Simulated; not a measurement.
# One shape, several levels: singlet CH3O+

Wanted: a comparison of 6 runs (BHLYP/STO-3G, PBE/STO-3G, wB97M-V/STO-3G, RPA@PBE/STO-3G, CCSDT/STO-3G, CCSDTQ/STO-3G) of singlet CH3O+. 

The results are computed with an electronic-structure code.

64 further runs of the same task are left out: 10 that didn't finish, 54 set aside as unsound or not needed.

## (1) The system as given

CH3O+ has 5 atoms, charge +1, and is taken as a singlet. SMILES of the parent species: `[CH2]O`. The shape is that of a PBE0-D4/def2-TZVP optimisation. This is one conformer, not always the lowest. That shape belongs to the parent species and isn't relaxed for this state.

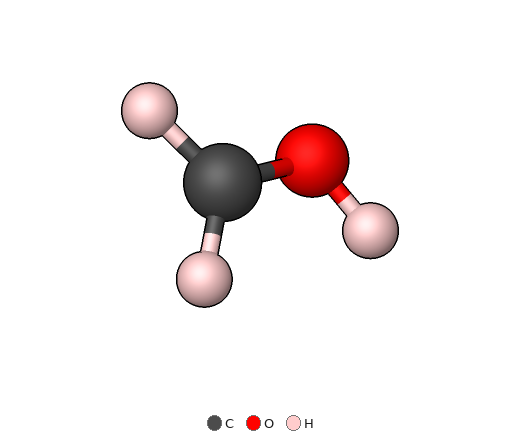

The structure, seen from a chosen angle (carbon dark grey, oxygen red, hydrogen pink).

## (2) The energy at BHLYP/STO-3G (run 1)

in.yaml

```yaml
basis:
  gaussian:
    orbitals: STO-3G
crystal:
  periodic: [false, false, false]
  atoms:
    - symbol: C
      position_ang: [-0.327200, -0.313600, 0.020200]
    - symbol: O
      position_ang: [0.269400, 0.900700, 0.120200]
    - symbol: H
      position_ang: [-1.375200, -0.266500, -0.236200]
    - symbol: H
      position_ang: [0.274300, -1.179600, -0.230000]
    - symbol: H
      position_ang: [1.208500, 0.785300, 0.284400]
total_charge: 1
hamiltonian:
  xc: {name: BHLYP}
accuracy: high
```

Launch:

```console
$ dft run in.yaml --threads 1 --pin off --max-ram 2610MiB --events-out events.jsonl --progress --plain --runs-dir runs
```

The log of the run:

```text
Warning: RAYON_NUM_THREADS=1 ignored (pool sized by the plan → 1); use --threads N
Functional definition: BHLYP
  name "BHLYP"
  parameter a = 0.5
  exchange = (1 - a)*b88_x + a*exact_x
  correlation = lyp_c
208 factors; integrals over basis functions are off by at most 3.9e-8 eV
mean field evaluation 1: about -3077.8402 eV, gradient 3.1e1 eV
mean field evaluation 2: about -3072.5579 eV, gradient 5.8e1 eV
mean field evaluation 4: about -3081.0236 eV, gradient 2.7e-1 eV
mean field evaluation 8: about -3081.0216 eV, gradient 2.2e-3 eV
mean field evaluation 16: about -3081.0216 eV, gradient 3.2e-8 eV
mean field -3081.02160814 eV, -113.2254557078 hartree, gradient 2.8e-8 eV, S^2 0.000000; 0 other end points of the search recorded, 0 dependent functions left out
reference -3081.02162486 eV, -113.2254563221 hartree; 8, 8 occupied and 5, 5 virtual orbitals, 208 factors
Total energy: -3081.02162486 eV, -113.2254563221 hartree
```

It took 0.5 s on 1 thread of Arm Neoverse V2, shared host.

## (3) A single-point energy at PBE/STO-3G (run 2)

in.yaml

```yaml
crystal:
  periodic: [false, false, false]
  atoms:
    - {symbol: C, position_ang: [-0.327200, -0.313600, 0.020200]}
    - {symbol: O, position_ang: [0.269400, 0.900700, 0.120200]}
    - {symbol: H, position_ang: [-1.375200, -0.266500, -0.236200]}
    - {symbol: H, position_ang: [0.274300, -1.179600, -0.230000]}
    - {symbol: H, position_ang: [1.208500, 0.785300, 0.284400]}
basis:
  gaussian: {orbitals: STO-3G}
total_charge: 1
hamiltonian: {xc: pbe}
accuracy: high
```

Launch:

```console
$ dft run in.yaml --threads 1 --pin off --max-ram 2610MiB --events-out events.jsonl --progress --plain --runs-dir runs
```

The log of the run:

```text
Warning: RAYON_NUM_THREADS=1 ignored (pool sized by the plan → 1); use --threads N
Functional definition: PBE
  name "PBE"
  parameter kappa = 0.804
  parameter beta = 0.06672455060314922
  exchange = pbe_x(kappa = kappa, mu = beta*pi^2/3)
  correlation = pbe_c(beta = beta)
208 factors; integrals over basis functions are off by at most 3.9e-8 eV
mean field evaluation 1: about -3076.1096 eV, gradient 3.1e1 eV
mean field evaluation 2: about -3048.5955 eV, gradient 9.7e1 eV
mean field evaluation 4: about -3079.1779 eV, gradient 1.2e0 eV
mean field evaluation 8: about -3079.1213 eV, gradient 1.3e-2 eV
mean field evaluation 16: about -3079.1213 eV, gradient 1.7e-7 eV
mean field -3079.12134343 eV, -113.1556222675 hartree, gradient 5.3e-8 eV, S^2 0.000000; 0 other end points of the search recorded, 0 dependent functions left out
reference -3079.12134517 eV, -113.1556223314 hartree; 8, 8 occupied and 5, 5 virtual orbitals, 208 factors
Total energy: -3079.12134517 eV, -113.1556223314 hartree
```

It took 0.56 s on 1 thread of Arm Neoverse V2, shared host.

Runs 3 to 4 aren't shown in full; the table further down has their settings and results.

## (4) A single-point energy at CCSDT/STO-3G (run 5)

in.yaml: that of step 3 with these lines changed.

```diff
@@ -10,4 +10,5 @@
   gaussian: {orbitals: STO-3G}
+accuracy: high
 total_charge: 1
-hamiltonian: {xc: pbe}
-accuracy: high
+scf: {omitted_lower_state_checks: [cluster_reference, increment]}
+correlation: {method: ccsdt, frozen_orbitals: {C: 1, H: 0, O: 1}}
```

Launch:

```console
$ dft run in.yaml --threads 1 --pin off --max-ram 2610MiB --events-out events.jsonl --progress --plain --runs-dir runs
```

The log of the run:

```text
Warning: RAYON_NUM_THREADS=1 ignored (pool sized by the plan → 1); use --threads N
Functional definition: HF
  name "HF"
  exchange = exact_x
  correlation = 0
these checks for a lower state are left out or cut short: cluster_reference, increment
208 factors; integrals over basis functions are off by at most 3.9e-8 eV
mean field evaluation 1: about -3063.2343 eV, gradient 3.1e1 eV
mean field evaluation 2: about -3063.2883 eV, gradient 3.1e1 eV
mean field evaluation 4: about -3066.3068 eV, gradient 1.3e0 eV
mean field evaluation 8: about -3066.3138 eV, gradient 4.9e-2 eV
mean field -3066.31379917 eV, -112.6849536974 hartree, gradient 2.1e-8 eV, S^2 0.000000; 0 other end points of the search recorded, 0 dependent functions left out; unrestricted orbitals would lower it
2 core orbitals not correlated: weight in the atoms' cores, before any rotation towards them, 1.000 or more for the frozen orbitals, at most 0.000 for the correlated occupied ones
reference -3066.31379917 eV, -112.6849536974 hartree; 6, 6 occupied and 5, 5 virtual orbitals, 208 factors
second order -3.25657077 eV of doubles, -0.00000000 eV of singles
cycle   1  -3.53057843 eV  change   -2.7e-1 eV  update   1.3e-1
cycle   2  -3.92987555 eV  change   -4.0e-1 eV  update   5.8e-2
cycle   3  -4.22952548 eV  change   -3.0e-1 eV  update   3.6e-2
cycle   4  -4.22615156 eV  change    3.4e-3 eV  update   9.6e-3
cycle   5  -4.22183881 eV  change    4.3e-3 eV  update   4.4e-3
cycle   6  -4.22566506 eV  change   -3.8e-3 eV  update   1.5e-3
cycle   7  -4.22486745 eV  change    8.0e-4 eV  update   7.8e-4
cycle   8  -4.22404299 eV  change    8.2e-4 eV  update   4.4e-4
cycle   9  -4.22456647 eV  change   -5.2e-4 eV  update   2.1e-4
cycle  10  -4.22466385 eV  change   -9.7e-5 eV  update   7.3e-5
cycle  11  -4.22464307 eV  change    2.1e-5 eV  update   2.7e-5
cycle  12  -4.22465842 eV  change   -1.5e-5 eV  update   8.7e-6
cycle  13  -4.22465801 eV  change    4.1e-7 eV  update   3.0e-6
cycle  14  -4.22466237 eV  change   -4.4e-6 eV  update   1.2e-6
cycle  15  -4.22466253 eV  change   -1.6e-7 eV  update   4.1e-7
cycle  16  -4.22466264 eV  change   -1.1e-7 eV  update   1.8e-7
cycle  17  -4.22466239 eV  change    2.5e-7 eV  update   6.8e-8
cycle  18  -4.22466236 eV  change    2.9e-8 eV  update   3.0e-8
cycle  19  -4.22466248 eV  change   -1.2e-7 eV  update   8.7e-8
cycle  20  -4.22466245 eV  change    3.3e-8 eV  update   3.3e-8
cycle  21  -4.22466247 eV  change   -2.1e-8 eV  update   1.6e-8
cycle  22  -4.22466246 eV  change    5.6e-9 eV  update   6.8e-9
cycle  23  -4.22466246 eV  change   2.1e-10 eV  update   2.7e-9
cycle  24  -4.22466246 eV  change    1.3e-9 eV  update   1.4e-9
cycle  25  -4.22466246 eV  change   3.4e-10 eV  update  6.5e-10
Total energy: -3070.53846163 eV, -112.8402071793 hartree
Checks for a lower state left out: cluster_reference, increment
```

Wall time 0.14 s (1 thread of Arm Neoverse V2, shared host).

## (5) The energy at CCSDTQ/STO-3G (run 6)

in.yaml: that of step 4 with these lines changed.

```diff
@@ -10,5 +10,5 @@
   gaussian: {orbitals: STO-3G}
+total_charge: 1
+correlation: {method: ccsdtq, frozen_orbitals: {C: 1, H: 0, O: 1}}
 accuracy: high
-total_charge: 1
 scf: {omitted_lower_state_checks: [cluster_reference, increment]}
-correlation: {method: ccsdt, frozen_orbitals: {C: 1, H: 0, O: 1}}
```

Launch:

```console
$ dft run in.yaml --threads 1 --pin off --max-ram 2610MiB --events-out events.jsonl --progress --plain --runs-dir runs
```

The log of the run:

```text
Warning: RAYON_NUM_THREADS=1 ignored (pool sized by the plan → 1); use --threads N
[... 4 set-up lines as earlier in the session ...]
these checks for a lower state are left out or cut short: cluster_reference, increment
208 factors; integrals over basis functions are off by at most 3.9e-8 eV
mean field evaluation 1: about -3063.2343 eV, gradient 3.1e1 eV
mean field evaluation 2: about -3063.2883 eV, gradient 3.1e1 eV
mean field evaluation 4: about -3066.3068 eV, gradient 1.3e0 eV
mean field evaluation 8: about -3066.3138 eV, gradient 4.9e-2 eV
mean field -3066.31379917 eV, -112.6849536974 hartree, gradient 2.1e-8 eV, S^2 0.000000; 0 other end points of the search recorded, 0 dependent functions left out; unrestricted orbitals would lower it
2 core orbitals not correlated: weight in the atoms' cores, before any rotation towards them, 1.000 or more for the frozen orbitals, at most 0.000 for the correlated occupied ones
reference -3066.31379917 eV, -112.6849536974 hartree; 6, 6 occupied and 5, 5 virtual orbitals, 208 factors
second order -3.25657077 eV of doubles, -0.00000000 eV of singles
cycle   1  -3.53057832 eV  change   -2.7e-1 eV  update   1.3e-1
cycle   2  -3.93771538 eV  change   -4.1e-1 eV  update   5.9e-2
cycle   3  -4.20720942 eV  change   -2.7e-1 eV  update   3.7e-2
cycle   4  -4.21602148 eV  change   -8.8e-3 eV  update   1.0e-2
cycle   5  -4.21310589 eV  change    2.9e-3 eV  update   6.6e-3
cycle   6  -4.21676970 eV  change   -3.7e-3 eV  update   1.9e-3
cycle   7  -4.21567427 eV  change    1.1e-3 eV  update   1.1e-3
cycle   8  -4.21407801 eV  change    1.6e-3 eV  update   6.0e-4
cycle   9  -4.21465728 eV  change   -5.8e-4 eV  update   3.0e-4
cycle  10  -4.21508957 eV  change   -4.3e-4 eV  update   1.4e-4
cycle  11  -4.21503525 eV  change    5.4e-5 eV  update   6.5e-5
cycle  12  -4.21508063 eV  change   -4.5e-5 eV  update   3.0e-5
cycle  13  -4.21504523 eV  change    3.5e-5 eV  update   1.1e-5
cycle  14  -4.21504050 eV  change    4.7e-6 eV  update   3.3e-6
cycle  15  -4.21504228 eV  change   -1.8e-6 eV  update   1.5e-6
cycle  16  -4.21504291 eV  change   -6.2e-7 eV  update   6.4e-7
cycle  17  -4.21504385 eV  change   -9.4e-7 eV  update   3.4e-7
cycle  18  -4.21504379 eV  change    5.5e-8 eV  update   9.7e-8
cycle  19  -4.21504368 eV  change    1.1e-7 eV  update   7.1e-8
cycle  20  -4.21504364 eV  change    4.0e-8 eV  update   3.4e-8
cycle  21  -4.21504365 eV  change   -7.1e-9 eV  update   1.6e-8
cycle  22  -4.21504364 eV  change    2.2e-9 eV  update   7.6e-9
cycle  23  -4.21504364 eV  change    8.5e-9 eV  update   4.2e-9
cycle  24  -4.21504363 eV  change    4.8e-9 eV  update   1.9e-9
cycle  25  -4.21504363 eV  change   -1.3e-9 eV  update  9.8e-10
cycle  26  -4.21504363 eV  change  -1.2e-10 eV  update  4.1e-10
Total energy: -3070.52884281 eV, -112.8398536939 hartree
Checks for a lower state left out: cluster_reference, increment
```

Wall time 1.7 s (1 thread of Arm Neoverse V2, shared host).

## (6) All runs side by side

| run | level | frozen core orbitals | energy (Eh) | wall time |
| --- | --- | --- | --- | --- |
| 1 | BHLYP/STO-3G | – | -113.225456 | 0.5 s |
| 2 | PBE/STO-3G | – | -113.155622 | 0.56 s |
| 3 | wB97M-V/STO-3G | – | -113.276737 | 9.3 s |
| 4 | RPA@PBE/STO-3G | 2 | -112.906692 | 0.8 s |
| 5 | CCSDT/STO-3G | 2 | -112.840207 | 0.14 s |
| 6 | CCSDTQ/STO-3G | 2 | -112.839854 | 1.7 s |

## (7) Outcome

| quantity | value |
| --- | --- |
| run 6: total energy | -112.83985 Eh |
| run 6: correlation energy (2 core orbitals frozen) | -154.9 mEh |
| run 6: T1 diagnostic | 0.035 |

In words: Totals of different functionals can't be ranked against each other. In runs 5, 6 the log says that unrestricted orbitals would lower the reference, so the values rest on an unstable closed-shell determinant (other closed-shell runs at this shape may share the fault). In runs 1, 2, 3, 4, 5, 6 the basis is minimal, so the values are rough. All runs together took 13 s, the longest 9.3 s.
